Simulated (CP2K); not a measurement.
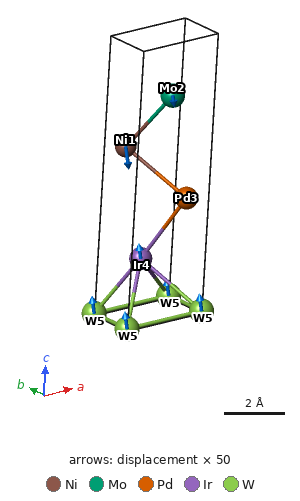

A relaxation of solid NiMoIrPdW (a generated structure, set up in I4mm). The starting structure is drawn; blue arrows show the displacements (the part carried along by the change of the cell is left out), 50 times their true length.

The picture is a ball-and-stick view of the cell of the calculation, seen slightly off an axis.

The run lets cell and atoms move.

Level of theory: Kohn-Sham DFT of a periodic cell, PBEsol, GTH-PBE with UZH-DZVP basis (short-range sets on d metals) in CP2K 2026.2.

The input:
```
&GLOBAL
  PROJECT nimoirpdw_vcrelax
  RUN_TYPE CELL_OPT
  PRINT_LEVEL LOW
&END GLOBAL
&FORCE_EVAL
  METHOD QS
  STRESS_TENSOR ANALYTICAL
  &DFT
    BASIS_SET_FILE_NAME BASIS_MOLOPT
    BASIS_SET_FILE_NAME BASIS_MOLOPT_UZH
    POTENTIAL_FILE_NAME GTH_POTENTIALS
    UKS T
    MULTIPLICITY 4
    &MGRID
      CUTOFF 600
      REL_CUTOFF 60
      NGRIDS 4
    &END MGRID
    &QS
      METHOD GPW
      EPS_DEFAULT 1.0E-9
      EXTRAPOLATION USE_PREV_P
    &END QS
    &KPOINTS
      SCHEME MONKHORST-PACK 8 8 8
      GAMMA_CENTERED T
    &END KPOINTS
    &SCF
      SCF_GUESS ATOMIC
      EPS_SCF 5.0E-6
      MAX_SCF 150
      ADDED_MOS 31 34
      CHOLESKY OFF
      EPS_EIGVAL 1.0E-7
      &DIAGONALIZATION ON
        ALGORITHM STANDARD
      &END DIAGONALIZATION
      &MIXING ON
        METHOD BROYDEN_MIXING
        ALPHA 0.2
        BETA 1.5
        NBUFFER 10
      &END MIXING
      &SMEAR ON
        METHOD FERMI_DIRAC
        ELECTRONIC_TEMPERATURE 580.23
      &END SMEAR
    &END SCF
    &XC
      &XC_FUNCTIONAL
        &PBE
          PARAMETRIZATION PBESOL
        &END PBE
      &END XC_FUNCTIONAL
    &END XC
    &PRINT
      &KPOINTS ON
      &END KPOINTS
      &MULLIKEN ON
        &EACH
          CELL_OPT 0
        &END EACH
        ADD_LAST NUMERIC
      &END MULLIKEN
      &MO ON
        ENERGIES T
        OCCUPATION_NUMBERS T
        &EACH
          QS_SCF 0
          CELL_OPT 0
        &END EACH
        ADD_LAST NUMERIC
      &END MO
    &END PRINT
  &END DFT
  &SUBSYS
    &CELL
      A 2.7400800000 0.0000000000 0.0000000000
      B 0.0000000000 2.7400800000 0.0000000000
      C 1.3700400000 -1.3700400000 9.7164700000
      PERIODIC XYZ
    &END CELL
    &COORD
      Ni  1.3700400000 1.3700400000 5.8566994572
      Mo  2.7400800000 0.0000000000 7.5940042932
      Pd  2.7400800000 -0.0000000000 4.0206752860
      Ir  1.3700400000 1.3700400000 1.9541764464
      W   2.7400800000 -0.0000000000 0.0845332890
    &END COORD
    &KIND Ni
      BASIS_SET DZVP-MOLOPT-SR-GTH-q18
      POTENTIAL GTH-PBE-q18
      MAGNETIZATION 1.0
    &END KIND
    &KIND Mo
      BASIS_SET DZVP-MOLOPT-PBE-GTH-q14
      POTENTIAL GTH-PBE-q14
      POTENTIAL_FILE_NAME POTENTIAL_UZH
      MAGNETIZATION 1.0
    &END KIND
    &KIND Pd
      BASIS_SET DZVP-MOLOPT-SR-GTH-q18
      POTENTIAL GTH-PBE-q18
    &END KIND
    &KIND Ir
      BASIS_SET DZVP-MOLOPT-SR-GTH-q17
      POTENTIAL GTH-PBE-q17
      MAGNETIZATION 0.6
    &END KIND
    &KIND W
      BASIS_SET DZVP-MOLOPT-SR-GTH-q14
      POTENTIAL GTH-PBE-q14
    &END KIND
    &PRINT
      &ATOMIC_COORDINATES ON
      &END ATOMIC_COORDINATES
      &CELL ON
      &END CELL
      &SYMMETRY ON
      &END SYMMETRY
    &END PRINT
  &END SUBSYS
  &PRINT
    &FORCES ON
    &END FORCES
    &STRESS_TENSOR ON
    &END STRESS_TENSOR
  &END PRINT
&END FORCE_EVAL
&MOTION
  &CELL_OPT
    OPTIMIZER BFGS
    MAX_ITER 40
    MAX_FORCE [eV*angstrom^-1] 0.03
    RMS_FORCE [eV*angstrom^-1] 0.03
    MAX_DR 1.0E-2
    RMS_DR 1.0E-2
    EXTERNAL_PRESSURE [bar] 0.0
    PRESSURE_TOLERANCE [bar] 500
    KEEP_SPACE_GROUP T
  &END CELL_OPT
  &PRINT
    &TRAJECTORY ON
    &END TRAJECTORY
    &CELL ON
    &END CELL
    &FORCES ON
    &END FORCES
    &STRESS ON
    &END STRESS
    &RESTART OFF
    &END RESTART
    &RESTART_HISTORY OFF
    &END RESTART_HISTORY
  &END PRINT
&END MOTION
```

Run as
```bash
OMP_NUM_THREADS=1 mpirun -n 5 cp2k.psmp -i nimoirpdw_vcrelax.inp -o nimoirpdw_vcrelax.out
```

What did the optimiser do to the structure, and how much energy did it gain?

After 16 geometry steps the energy has fallen by 11.2 meV per atom. Largest force component: 0.38 eV/Å at the start, 0.019 eV/Å at the end. Ni1 moves most relative to the cell: 0.016 Å along [1 −1 −2]. By element the largest moves are Ni 0.016 Å, W 0.012 Å, Ir 0.011 Å, Mo 0.008 Å, Pd 0.001 Å. Cell: a = b 2.740 → 2.719 Å (−0.8 %), c 9.908 → 9.760 Å (−1.5 %), α 97.9° → 98.1°, β 82.1° → 81.9°. Volume −3.1 %. Some distances before and after: Ni1–Pd3 2.669 → 2.625 Å, Pd3–Ir4 2.833 → 2.790 Å, Ir4–W5 2.693 → 2.661 Å, Ni1–Mo2 2.602 → 2.577 Å. Within 0.06 Å the space group is I4mm at the start and I4mm at the end; at a tighter tolerance small leftover displacements or strains of the cell lower it.

Limits of the set-up: only the magnetic order of this start and cell was tried (total moment 0.0 μB per cell).

The PBEsol cell relaxation behind this (5 atoms in its input) took 39 min on 5 MPI ranks of Intel Xeon Platinum 8259CL (Skylake/Cascade Lake). The host was shared with other jobs, which can slow a run.
